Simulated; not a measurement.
**Ni3PdC: magnetic order and moments**

This session on Ni3PdC sets out to relax the cell, then find which magnetic order is lowest.

Program: an electronic-structure code. Level of theory: DFT PBE, scalar-relativistic, plane waves, PAW for the base; runs at other levels say so in their headings and inputs. These are calculated values, not measurements.

## (1) The starting structure

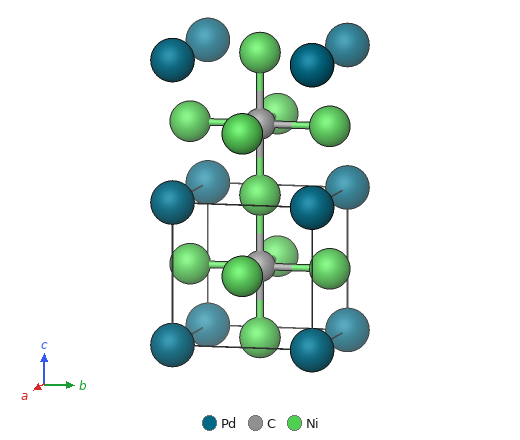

Start, viewed slightly off an axis; palladium blue, carbon grey, nickel green. 1×1×2 cells are drawn. Atoms on the faces are drawn again on the opposite ones.

Coordinates:

```cif
data_structure
_symmetry_space_group_name_H-M 'Pm-3m'
_symmetry_Int_Tables_number 221
_cell_length_a 3.7573
_cell_length_b 3.7573
_cell_length_c 3.7573
_cell_angle_alpha 90.000
_cell_angle_beta 90.000
_cell_angle_gamma 90.000
_cell_volume 53.04
loop_
_atom_site_label
_atom_site_type_symbol
_atom_site_symmetry_multiplicity
_atom_site_Wyckoff_symbol
_atom_site_fract_x
_atom_site_fract_y
_atom_site_fract_z
_atom_site_occupancy
Pd1 Pd 1 a 0.00000 0.00000 0.00000 1
C1 C 1 b 0.50000 0.50000 0.50000 1
Ni1 Ni 3 c 0.50000 0.50000 0.00000 1
```

The structure is invented: a known structure type filled with these elements, not a reported compound.

## (2) Probe: one point at the start

Contents of input.yaml:

```yaml
crystal:
  lattice:
    - [3.7573036491, 0.0, 0.0]
    - [0.0, 3.7573036491, 0.0]
    - [0.0, 0.0, 3.7573036491]
  atoms:
    - { symbol: Pd, position: [0.0, 0.0, 0.0] }
    - { symbol: C, position: [0.5, 0.5, 0.5] }
    - { symbol: Ni, position: [0.5, 0.5, 0.0], spin: 1.0 }
    - { symbol: Ni, position: [0.5, 0.0, 0.5], spin: 1.0 }
    - { symbol: Ni, position: [0.0, 0.5, 0.5], spin: 1.0 }
basis:
  ecutwfc: 420
kpoints:
  mp_grid: { grid: [6, 6, 6] }
hamiltonian:
  xc: pbe
scf:
  occupations: { method: gaussian, width: 0.1 }
  lower_state_search: "off"
output:
  forces: true
  stress: true
  eigenvalues: true
  populations: true
magnetization:
  spin_polarized: true
```

The run is started by

```bash
dft run input.yaml --threads 1 --pin off --max-ram 2560MiB --backend cpu --events-out ev --progress --plain --runs-dir out
```

Output (excerpt; [...] marks lines left out):

```text
Warning: RAYON_NUM_THREADS=1 ignored (pool sized by the plan → 1); use --threads N
[...]
Pseudopotentials: kind: paw
Pseudopotential: Pd, paw, valence charge 18, recommended cutoff 420 eV (normal), Pd.paw
Pseudopotential: C, paw, valence charge 4, recommended cutoff 420 eV (normal), C.paw
Pseudopotential: Ni, paw, valence charge 18, recommended cutoff 420 eV (normal), Ni.paw
Functional definition: PBE
[...]
Crystal: 5 atoms, lattice volume = 53.043 Å³
Basis set: ecut = 420 eV, 1021 PW (Γ), exchange–correlation on 54×54×54 points (8 copies of the dense FFT grid, shifted against one another)
Bands: 48, of which v1, the nominal top of the filled ones, is band 38 counted from 1 (37 counted from 0)
Symmetry: 48 space group operations
Space group: Pm-3m (ITA 221), of the structure as read, at distance tolerance 3.8e-5 Å
[...]
WARN: the starting moments were not kept: the SCF closed with an absolute magnetisation of 1.1e-4 μB, where they sum to 3 μB in size (3 sites). That is at most 0.1 of that sum. Measured as dr2_m measures the in/out step, that magnetisation stands 6.7e-9 eV from none, at or under the [...]
E sigma→0 (E₀):  -24742.232807 eV
Entropy (-TS):   -0.039793 eV (-7.959 meV/atom)
Fermi energy:    18.099030 eV
[...]
--- Forces (eV/Å), atoms counted from 1 ---
  atom   1  Pd    -0.00000000     0.00000000    -0.00000000
  atom   2  C      0.00000000    -0.00000000    -0.00000000
  atom   3  Ni     0.00000000     0.00000000    -0.00000000
  atom   4  Ni     0.00000000    -0.00000000    -0.00000000
  atom   5  Ni     0.00000000     0.00000000    -0.00000000
[...]
--- Stress (GPa, compression-positive) ---
        8.515701       0.000000       0.000000
        0.000000       8.515701      -0.000000
        0.000000       0.000000       8.515701
  P = ⅓ Tr σ = 8.5157 GPa (85.157 kbar)
--- Band table (eV; the first three rows and the last of 40) ---
[...]
--- Löwdin populations: 5 sites ---
  site symbol       q [e]    m [muB]
     0     Pd     17.4012     0.0000
     1      C      4.9248     0.0000
     2     Ni     17.5896     0.0000
     3     Ni     17.5896     0.0000
     4     Ni     17.5896     0.0000
  spilling = 0.011912 (of n_electrons = 76.000000)
```

It took 13 s on 1 thread of Arm Neoverse V2, shared host; peak memory 0.38 GiB.

Per atom:

```
atom  Löwdin electrons
 Pd1             17.40
  C2              4.92
 Ni3             17.59
 Ni4             17.59
 Ni5             17.59
```

The Löwdin counts miss 0.91 of the 76 electrons, which the atomic orbitals do not span, so they are no charges.

From the probe: pressure 8.5 GPa, largest force 0.00 eV/Å, gap on this mesh none (metal). With stress or forces this large, a rough relaxation on a coarse mesh goes ahead of the careful one.

## (3) Coarse relaxation

Contents of input.yaml:

```yaml
crystal:
  lattice:
    - [3.7573036491, 0.0, 0.0]
    - [0.0, 3.7573036491, 0.0]
    - [0.0, 0.0, 3.7573036491]
  atoms:
    - { symbol: Pd, position: [0.0, 0.0, 0.0] }
    - { symbol: C, position: [0.5, 0.5, 0.5] }
    - { symbol: Ni, position: [0.5, 0.5, 0.0] }
    - { symbol: Ni, position: [0.5, 0.0, 0.5] }
    - { symbol: Ni, position: [0.0, 0.5, 0.5] }
basis:
  ecutwfc: 420
kpoints:
  mp_grid: { grid: [6, 6, 6] }
hamiltonian:
  xc: pbe
scf:
  occupations: { method: gaussian, width: 0.1 }
output:
  forces: true
  stress: true
  eigenvalues: true
relax:
  adjacent_minimum: "off"
  f_tol: 0.05
  max_steps: 80
  cell: { stress_tol: 0.5 }
```

The run is started by

```bash
dft run input.yaml --threads 1 --pin off --max-ram 2560MiB --backend cpu --events-out ev --progress --plain --runs-dir out
```

Output:

```text
Warning: RAYON_NUM_THREADS=1 ignored (pool sized by the plan → 1); use --threads N
Engine: dft, aarch64-unknown-linux-gnu
[... 5 set-up lines as earlier in the session ...]
  parameter kappa = 0.804
  parameter beta = 0.06672455060314922
  exchange = pbe_x(kappa = kappa, mu = beta*pi^2/3)
  correlation = pbe_c(beta = beta)
Crystal: 5 atoms, lattice volume = 53.043 Å³
Basis set: ecut = 420 eV, 1021 PW (Γ), exchange–correlation on 54×54×54 points (8 copies of the dense FFT grid, shifted against one another)
Bands: 46, of which v1, the nominal top of the filled ones, is band 38 counted from 1 (37 counted from 0)
[... 2 set-up lines as earlier in the session ...]
k-points: 20 of 216
Non-local potential: Pd, projectors of the file, l = 0: 2, l = 1: 2, l = 2: 2, l = 3: 1
Non-local potential: C, projectors of the file, l = 0: 2, l = 1: 2, l = 2: 1
Non-local potential: Ni, projectors of the file, l = 0: 3, l = 1: 2, l = 2: 3, l = 3: 1
PAW form: soft (Blöchl's): semilocal exchange-correlation on the pseudo side does not see the compensation charge
PAW one-centre angular grid: Pd, 590 points (default); XC on 64 Gauss nodes
PAW one-centre angular grid: C, 110 points (default); XC on 64 Gauss nodes
PAW one-centre angular grid: Ni, 590 points (default); XC on 64 Gauss nodes
Initial density: superposition of atomic densities (neutral atoms: chi_scale 0, normalization atom), corrected by the library's trained network
Initial wavefunctions: pseudopotential atomic-orbital guess
Functional: x = pbe(κ = 0.804, μ = 0.2195149727645171), c = pbe(β = 0.06672455060314922)
SCF iter   1: F=—  HF=-24742.261679 eV  |F-HF|=—  |Δ(HF+E_count)|=         —  Δρ=1.12e-2  dr2=9.02e-2  ethr=1.77e-3  ⟨swp⟩=5.8  Hψ=3328  notcnv=0  defer=13
preconditioner: auto → Kerker (q_TF=auto, 2.897 Å⁻¹)  [metal: Δε(μ)=0.083 eV  Ē_g=8.246 eV  σ=0.100 eV  W_gap=0.39  n_scr=26 (ndim 8)  ℏωp=33.8 eV  f_vac=0.000  D(μ)=6.14/eV (n_scr^D=80)]
SCF iter   2: F=—  HF=-24742.254574 eV  |F-HF|=—  |Δ(HF+E_count)|=   7.10e-3  Δρ=3.60e-3  dr2=1.62e-2  ethr=1.19e-4  ⟨swp⟩=1.2  Hψ=1089  notcnv=0  defer=16
SCF iter   3: F=—  HF=-24742.253024 eV  |F-HF|=—  |Δ(HF+E_count)|=   1.55e-3  Δρ=1.24e-3  dr2=1.74e-3  ethr=2.13e-5  ⟨swp⟩=1.4  Hψ=897  notcnv=0  defer=16
SCF iter   4: F=—  HF=-24742.252718 eV  |F-HF|=—  |Δ(HF+E_count)|=   3.06e-4  Δρ=3.96e-4  dr2=5.16e-5  ethr=2.29e-6  ⟨swp⟩=2.0  Hψ=1306  notcnv=0  defer=16
SCF iter   5: F=—  HF=-24742.252705 eV  |F-HF|=—  |Δ(HF+E_count)|=   1.27e-5  Δρ=1.46e-4  dr2=7.76e-6  ethr=6.79e-8  ⟨swp⟩=2.0  Hψ=1493  notcnv=0  defer=16
SCF iter   6: F=—  HF=-24742.252703 eV  |F-HF|=—  |Δ(HF+E_count)|=   1.88e-6  Δρ=2.92e-5  dr2=3.22e-7  ethr=1.02e-8  ⟨swp⟩=2.0  Hψ=1274  notcnv=0  defer=16
SCF iter   7: F=-24742.252703 eV  HF=-24742.252703 eV  |F-HF|=1.98e-8  |Δ(HF+E_count)|=   3.54e-8  Δρ=1.07e-5  dr2=4.49e-8  ethr=1.32e-10  ⟨swp⟩=8.8  Hψ=3946  notcnv=0
SCF 1 converged in 7 iterations: F = -24742.252703 eV  dr2 = 4.49e-8
relax step   1: F+E_penalty+E_count = -24742.25270343 eV  Δ(F+E_penalty+E_count) = +0.000e0 eV  max|allowed force component| = 2.001e-28 eV/Å  Δτ_max = 0.0000 Å  P = +8.515 GPa  Ω = 53.043 Å³  (7 SCF iters, dr2 threshold 1.00e-7 eV, accepted)
Crystal: 5 atoms, lattice volume = 54.172 Å³
Initial density: handed on by an earlier stage of this run
Initial wavefunctions: those handed on with the density
iter 1 solved again at ethr=1.15e-4 eV; its pass at ethr=3.10e-3 eV (dr2=8.73e-2 eV) is discarded
SCF iter   1: F=—  HF=-24742.303705 eV  |F-HF|=—  |Δ(HF+E_count)|=         —  Δρ=9.25e-3  dr2=8.79e-2  ethr=1.15e-4  ⟨swp⟩=1.6  Hψ=3799  notcnv=0
preconditioner: auto → Kerker (q_TF=auto, 2.887 Å⁻¹)  [metal: Δε(μ)=0.082 eV  Ē_g=8.088 eV  σ=0.100 eV  W_gap=0.40  n_scr=26 (ndim 8)  ℏωp=33.5 eV  f_vac=0.000  D(μ)=6.45/eV (n_scr^D=80)]
SCF iter   2: F=—  HF=-24742.296670 eV  |F-HF|=—  |Δ(HF+E_count)|=   7.03e-3  Δρ=4.08e-3  dr2=2.17e-2  ethr=1.15e-4  ⟨swp⟩=1.0  Hψ=920  notcnv=0
SCF iter   3: F=—  HF=-24742.293909 eV  |F-HF|=—  |Δ(HF+E_count)|=   2.76e-3  Δρ=1.04e-3  dr2=1.30e-3  ethr=2.85e-5  ⟨swp⟩=1.0  Hψ=920  notcnv=0
SCF iter   4: F=—  HF=-24742.293709 eV  |F-HF|=—  |Δ(HF+E_count)|=   2.00e-4  Δρ=2.99e-4  dr2=2.75e-5  ethr=1.71e-6  ⟨swp⟩=1.3  Hψ=929  notcnv=0
SCF iter   5: F=—  HF=-24742.293684 eV  |F-HF|=—  |Δ(HF+E_count)|=   2.43e-5  Δρ=1.28e-4  dr2=7.22e-6  ethr=3.62e-8  ⟨swp⟩=2.0  Hψ=1463  notcnv=0
SCF iter   6: F=-24742.293683 eV  HF=-24742.293683 eV  |F-HF|=1.64e-7  |Δ(HF+E_count)|=   1.02e-6  Δρ=2.84e-5  dr2=2.86e-7  ethr=6.58e-10  ⟨swp⟩=5.0  Hψ=4219  notcnv=0
SCF 2 converged in 6 iterations: F = -24742.293683 eV  dr2 = 2.86e-7
relax step   2: F+E_penalty+E_count = -24742.29368314 eV  Δ(F+E_penalty+E_count) = -4.098e-2 eV  max|allowed force component| = 1.773e-29 eV/Å  Δτ_max = 0.0000 Å  P = +3.558 GPa  Ω = 54.172 Å³  energy of the carried Pulay correction = -1.217e-3 eV  (6 SCF iters, dr2 threshold 5.00e-7 eV, accepted)
Crystal: 5 atoms, lattice volume = 55.013 Å³
Basis set: ecut = 420 eV, 1045 PW (Γ), exchange–correlation on 54×54×54 points (8 copies of the dense FFT grid, shifted against one another)
iter 1 solved again at ethr=6.38e-5 eV; its pass at ethr=3.10e-3 eV (dr2=4.85e-2 eV) is discarded
SCF iter   1: F=—  HF=-24742.308032 eV  |F-HF|=—  |Δ(HF+E_count)|=         —  Δρ=6.86e-3  dr2=4.90e-2  ethr=6.38e-5  ⟨swp⟩=1.1  Hψ=3823  notcnv=0
preconditioner: auto → Kerker (q_TF=auto, 2.879 Å⁻¹)  [metal: Δε(μ)=0.040 eV  Ē_g=7.966 eV  σ=0.100 eV  W_gap=0.22  n_scr=26 (ndim 8)  ℏωp=33.2 eV  f_vac=0.000  D(μ)=6.98/eV (n_scr^D=92)]
SCF iter   2: F=—  HF=-24742.304242 eV  |F-HF|=—  |Δ(HF+E_count)|=   3.79e-3  Δρ=3.03e-3  dr2=1.21e-2  ethr=6.38e-5  ⟨swp⟩=1.0  Hψ=920  notcnv=0
SCF iter   3: F=—  HF=-24742.302761 eV  |F-HF|=—  |Δ(HF+E_count)|=   1.48e-3  Δρ=7.82e-4  dr2=7.70e-4  ethr=1.59e-5  ⟨swp⟩=1.0  Hψ=920  notcnv=0
SCF iter   4: F=—  HF=-24742.302647 eV  |F-HF|=—  |Δ(HF+E_count)|=   1.13e-4  Δρ=2.19e-4  dr2=1.52e-5  ethr=1.01e-6  ⟨swp⟩=1.4  Hψ=930  notcnv=0
SCF iter   5: F=—  HF=-24742.302626 eV  |F-HF|=—  |Δ(HF+E_count)|=   2.09e-5  Δρ=8.84e-5  dr2=3.51e-6  ethr=2.00e-8  ⟨swp⟩=2.0  Hψ=1524  notcnv=0
SCF iter   6: F=-24742.302626 eV  HF=-24742.302626 eV  |F-HF|=1.06e-7  |Δ(HF+E_count)|=   4.44e-7  Δρ=2.19e-5  dr2=1.58e-7  ethr=6.58e-10  ⟨swp⟩=4.3  Hψ=4022  notcnv=0
SCF 3 converged in 6 iterations: F = -24742.302626 eV  dr2 = 1.58e-7
relax step   3: F+E_penalty+E_count = -24742.30262581 eV  Δ(F+E_penalty+E_count) = -8.943e-3 eV  max|allowed force component| = 5.285e-30 eV/Å  Δτ_max = 0.0000 Å  P = +0.241 GPa  Ω = 55.013 Å³  energy of the carried Pulay correction = -2.106e-3 eV  (6 SCF iters, dr2 threshold 5.00e-7 eV, accepted)
Initial wavefunctions: pseudopotential atomic-orbital guess (no wavefunctions were taken with the density)
iter 1 solved again at ethr=5.92e-8 eV; its pass at ethr=3.10e-3 eV (dr2=4.50e-5 eV) is discarded
SCF iter   1: F=—  HF=-24742.304674 eV  |F-HF|=—  |Δ(HF+E_count)|=         —  Δρ=4.56e-4  dr2=3.95e-6  ethr=5.92e-8  ⟨swp⟩=3.1  Hψ=5730  notcnv=0
preconditioner: auto → Kerker (q_TF=auto, 2.879 Å⁻¹)  [metal: Δε(μ)=0.035 eV  Ē_g=7.956 eV  σ=0.100 eV  W_gap=0.19  n_scr=26 (ndim 8)  ℏωp=33.2 eV  f_vac=0.000  D(μ)=8.22/eV (n_scr^D=122)]
SCF iter   2: F=—  HF=-24742.304852 eV  |F-HF|=—  |Δ(HF+E_count)|=   1.78e-4  Δρ=2.34e-4  dr2=1.08e-6  ethr=5.19e-9  ⟨swp⟩=2.0  Hψ=951  notcnv=0
SCF iter   3: F=—  HF=-24742.304926 eV  |F-HF|=—  |Δ(HF+E_count)|=   7.33e-5  Δρ=6.09e-6  dr2=9.33e-9  ethr=1.43e-9  ⟨swp⟩=2.0  Hψ=1053  notcnv=0
iter 4 did not close the SCF: its close was put off for the readings that it lacked (scf_convergence_deferred on its scf_iter line)
SCF iter   4: F=-24742.304926 eV  HF=-24742.304926 eV  |F-HF|=1.61e-9  |Δ(HF+E_count)|=   7.81e-9  Δρ=2.03e-6  dr2=3.05e-9  ethr=1.23e-11  ⟨swp⟩=2.2  Hψ=1601  notcnv=0
iter 5 did not close the SCF: its close was put off for the readings that it lacked (scf_convergence_deferred on its scf_iter line)
SCF iter   5: F=-24742.304926 eV  HF=-24742.304926 eV  |F-HF|=1.46e-11  |Δ(HF+E_count)|=  4.73e-11  Δρ=5.80e-7  dr2=1.43e-10  ethr=4.01e-12  ⟨swp⟩=1.1  Hψ=921  notcnv=0
SCF iter   6: F=-24742.304926 eV  HF=-24742.304926 eV  |F-HF|=1.09e-11  |Δ(HF+E_count)|=  2.18e-11  Δρ=1.72e-7  dr2=1.36e-11  ethr=1.00e-12  ⟨swp⟩=2.2  Hψ=2715  notcnv=0
SCF 4 converged in 6 iterations: F = -24742.304926 eV  dr2 = 1.36e-11
relax step   4: F+E_penalty+E_count = -24742.30492561 eV  Δ(F+E_penalty+E_count) = -2.300e-3 eV  max|allowed force component| = 7.415e-30 eV/Å  Δτ_max = 0.0000 Å  P = +0.264 GPa  Ω = 55.013 Å³  stress off target by 2.64e-1 GPa  SCF on the basis re-selected at this cell (its energy is not comparable with the rows above)  (6 SCF iters)
basis re-selected at this cell: Δ(F+E_penalty+E_count) = -2.300e-3 eV, ΔP = +0.024 GPa vs the last step (what re-selecting the basis moved, of the pressure what is left beyond the Pulay correction that the steps carried, after the strain that the cell walked since its last selection, with what the two solves' SCF thresholds leave and, on support functions, any second-order correction that the steps lacked; it is no measure of the basis error at this ecutwfc). This SCF's stress stands 2.64e-1 GPa from its target on what of the cell is left free (relax.cell.stress_tol is 5.00e-1 GPa) and its largest allowed force component is 7.42e-30 eV/Å (relax.f_tol is 5.00e-2 eV/Å): within both
SCF converged after 6 iterations
Free energy (F): -24742.304926 eV
Harris-Foulkes:  -24742.304926 eV  (|F-HF|=1.09e-11)
Internal energy: -24742.263844 eV  (E = F + TS)
E sigma→0 (E₀):  -24742.284385 eV
Entropy (-TS):   -0.041082 eV (-8.216 meV/atom)
Fermi energy:    17.261126 eV
--- Per-component energies (eV) ---
  E_band       = -1046.209406
  E_kinetic    = 1449.188000
  E_local      = -12870.775138  (includes V_loc(G=0)·N_el)
  E_nonlocal   = 2154.983713
  E_hartree    = 5367.677089
  E_xc         = -470.859882
  E_vxc        = -598.928851  (∫ρ·V_xc dr)
  E_paw        = -8740.910590  (= ΣΔE_a)
  E_vpaw       = -1916.033296  (= ΣTr[D̂ρ^β])
  E_aug_tail   = 0.002074  (compensation charges beyond the density's cutoff)
  E_ewald      = -11631.569109
  E_smearing   = -0.041082  (= −TS)
  E_closure    = 0.000000  (closes the sum)
  Σ components = -24742.304926   (vs F -24742.304926, Δ=0.00e0)
--- Forces (eV/Å), atoms counted from 1 ---
  atom   1  Pd     0.00000000     0.00000000    -0.00000000
  atom   2  C      0.00000000     0.00000000     0.00000000
  atom   3  Ni     0.00000000     0.00000000     0.00000000
  atom   4  Ni     0.00000000     0.00000000     0.00000000
  atom   5  Ni     0.00000000    -0.00000000     0.00000000
  max |Σ_I F_I| component: 2.02e-29 eV/Å
--- Stress (GPa, compression-positive) ---
        0.264060       0.000000       0.000000
        0.000000       0.264060      -0.000000
        0.000000      -0.000000       0.264060
  P = ⅓ Tr σ = 0.2641 GPa (2.641 kbar)
--- Band table (eV; the first three rows and the last of 20) ---
  k-point 0: bands = ["-85.9813", "-85.9692", "-85.9692", "-66.4722", "-46.8469", "-46.8469", "-46.8469", "-46.1444", "-46.1444", "-46.1444", "-46.1368", "-46.1368", "-46.1368", "-32.2177", "-32.2177", "-32.2177", "3.7681", "11.3806", "12.9118", "12.9118", "13.3660", "13.3660", "13.3660", "13.9944", "13.9944", "13.9944", "15.0579", "15.0579", "15.0579", "15.6380", "15.6380", "16.5749", "16.5749", "16.5749", "16.8599", "16.8599", "16.9091", "17.4221", "17.4221", "17.4221", "20.7430", "23.8249", "23.8249", "23.8249", "24.9218", "24.9218"]
  k-point 1: bands = ["-85.9805", "-85.9699", "-85.9692", "-66.4721", "-46.8467", "-46.8467", "-46.8464", "-46.1448", "-46.1440", "-46.1440", "-46.1374", "-46.1374", "-46.1369", "-32.2190", "-32.2177", "-32.2177", "3.9359", "11.4263", "12.7841", "13.0597", "13.0700", "13.0700", "13.3891", "13.4697", "14.2289", "14.2289", "14.9340", "15.1520", "15.1520", "15.6445", "15.9463", "16.5751", "16.7279", "16.7279", "16.7714", "16.8088", "16.8564", "17.1933", "17.1933", "17.4209", "20.9719", "22.6171", "23.9973", "23.9973", "24.8413", "26.5084"]
  k-point 2: bands = ["-85.9787", "-85.9717", "-85.9692", "-66.4721", "-46.8463", "-46.8463", "-46.8456", "-46.1457", "-46.1428", "-46.1428", "-46.1389", "-46.1389", "-46.1371", "-32.2216", "-32.2178", "-32.2178", "4.3246", "10.7855", "12.7068", "12.7068", "12.7761", "13.4066", "13.4926", "13.7593", "14.5390", "14.5390", "14.6040", "15.3386", "15.3386", "15.6309", "15.8543", "16.4193", "16.4302", "16.4302", "16.5186", "16.5755", "16.7968", "17.3453", "17.3453", "17.4189", "21.2125", "21.7968", "24.1027", "24.1027", "24.6497", "27.5077"]
  k-point 19: bands = ["-85.9732", "-85.9732", "-85.9732", "-66.4718", "-46.9061", "-46.8144", "-46.8144", "-46.1686", "-46.1686", "-46.1686", "-46.1149", "-46.1149", "-46.1149", "-32.2211", "-32.2211", "-32.2211", "6.1886", "10.1676", "10.1676", "10.1676", "13.7423", "13.7423", "13.7423", "13.7608", "15.0421", "15.0421", "15.2821", "15.2821", "15.2821", "16.5466", "16.5466", "16.5466", "16.6733", "16.6733", "16.6733", "17.1410", "17.1410", "17.2284", "17.2284", "17.2284", "19.6220", "19.6220", "19.6220", "22.8450", "28.7998", "28.7998"]
--- Relaxed structure (3 steps of the walk, 3 accepted, 1 SCFs on fresh bases) ---
  F+E_penalty+E_count = -24742.30492561 eV   max|allowed force component| = 7.415e-30 eV/Å   (the final SCF, on the basis selected at the relaxed cell)
  cell:  # Å, volume = 55.0133 Å³
    - [3.8032587995831824, 7.2222372914521344e-34, -1.2839532962581574e-34]
    - [7.2222372914521344e-34, 3.8032587995831824, 0.0]
    - [-1.2839532962581574e-34, 3.209883240645393e-35, 3.8032587995831824]
  atoms:
    - { symbol: Pd, position: [4.801194020281238e-34, -6.150995897867283e-35, 1.366887977304627e-35] }
    - { symbol: C, position: [0.5, 0.5, 0.5] }
    - { symbol: Ni, position: [0.5, 0.5, 5.1258299148772945e-36] }
    - { symbol: Ni, position: [0.5, 1.8623848690756698e-34, 0.5] }
    - { symbol: Ni, position: [-3.1438423477976463e-34, 0.5, 0.5] }
```

It took 11 s on 1 thread of Arm Neoverse V2, shared host; peak memory 0.36 GiB.

Step by step:

```
step  energy from step 1 (eV/cell)  largest force component (eV/Å)  pressure (GPa)  volume (Å³)
   1                        0.0000                          0.0000            8.52        53.04
   2                       -0.0410                          0.0000            3.56        54.17
   3                       -0.0499                          0.0000            0.24        55.01
   4                       -0.0522                          0.0000            0.26        55.01
```

Step 1 is the start. Step 4 repeats the geometry before it on a plane-wave basis chosen anew for that cell, so its energy need not be comparable with the rows above.

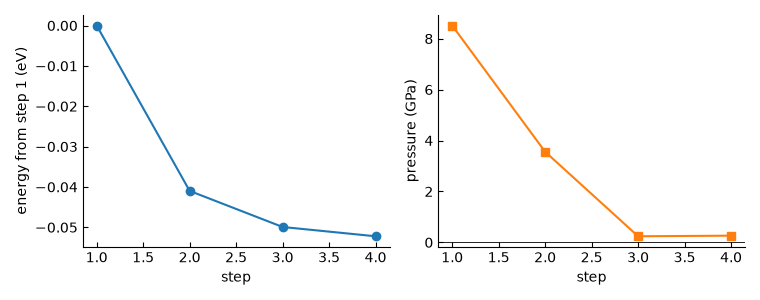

Energy and pressure along the relaxation.

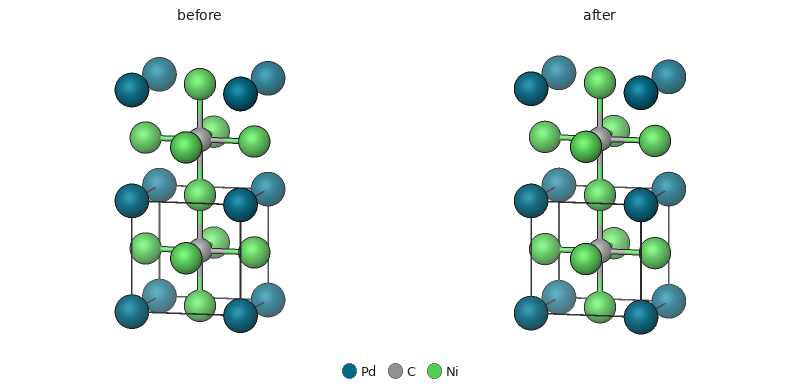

The structure before (left) and after (right) the relaxation, drawn at the same scale. The change is too small to see at this scale.

|  | before | after | change |
| --- | --- | --- | --- |
| a (Å) | 3.757 | 3.803 | +1.2 % |
| b (Å) | 3.757 | 3.803 | +1.2 % |
| c (Å) | 3.757 | 3.803 | +1.2 % |
| volume (Å³/atom) | 10.61 | 11.00 | +3.7 % |
| shortest distance (Å) | 1.879 | 1.902 | +1.2 % |
| space group (0.01 Å) | Pm-3m | Pm-3m | same |

The run keeps the 48 symmetry operations of the start, so it could not have lowered the symmetry.

[end of part 1 of 3]
